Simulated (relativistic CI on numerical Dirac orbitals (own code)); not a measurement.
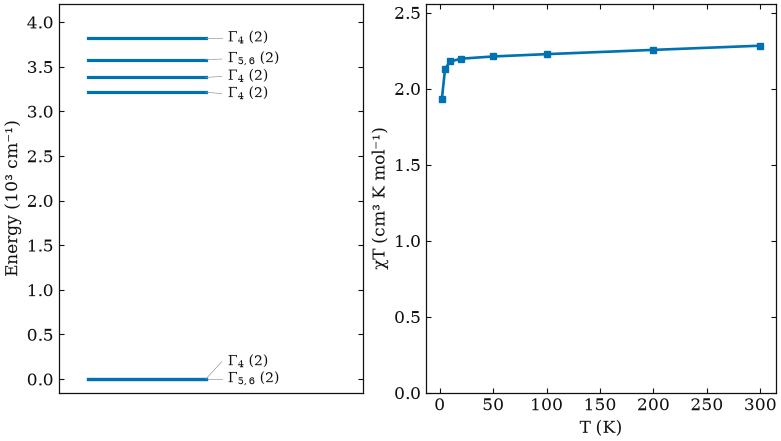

Co²⁺ (3d⁷) in a field of D3d symmetry with 10Dq = 16,700, Dσ = −760, Dτ = −260 cm⁻¹. Labels give the double-group representation and, in brackets, the degeneracy; the lowest 6 of 60 levels are drawn. Level of the calculation: relativistic configuration interaction, KLI exchange-only orbitals, Breit term, model QED, valence Slater integrals scaled by 0.85 (radial Dirac CI code). One open-shell configuration in a parametric field without covalency; powder susceptibility by Van Vleck's formula.

### What does the figure show?

The free ion's lowest level is ⁴F₉/₂. The ground level is Γ₅,₆, a Kramers doublet, with total spin S = 1.50 (from expectation values); its principal g values, for an effective spin of 1/2, are 0.00, 0.00 and 6.28. The next level lies at 2.8 cm⁻¹ (Γ₄). The field lowers the ground state by 12,500 cm⁻¹ against the free ion. χT is 1.93 cm³ K mol⁻¹ at 2 K, 2.21 at 50 K and 2.28 at 300 K, an effective moment of 4.27 μB at room temperature.

Limits of the model: the configuration is the one typed, which at low charge need not be the free ion's ground configuration.
